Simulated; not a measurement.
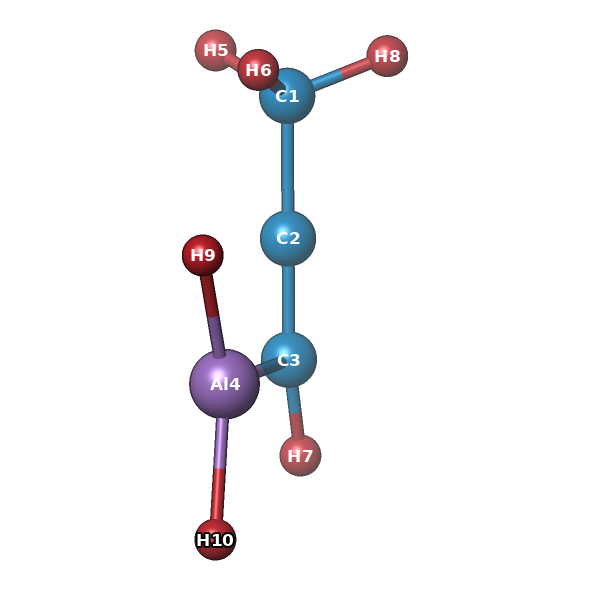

C3 lies behind Al4. The molecule seen a little off the Al4–C3 bond, Al4 in front. Depth is shown by fading: the farther an atom, the more it takes the colour of the background. State: charge +1, singlet. Computed geometry: PBE0-D4/def2-TZVP optimisation. No frequency run is at hand to confirm it as a minimum.

Q: What is the torsion angle H9–Al4–C3–C2? The sign is positive where the front bond must turn clockwise to cover the back bond.

A: 0°, synperiplanar (eclipsed).

Time and hardware: the PBE0-D4/def2-TZVP run behind this (10 atoms in its input) needed 29 s on 2 threads of Intel Xeon at 2.3 GHz. The host was shared with other jobs. The program was a development build.
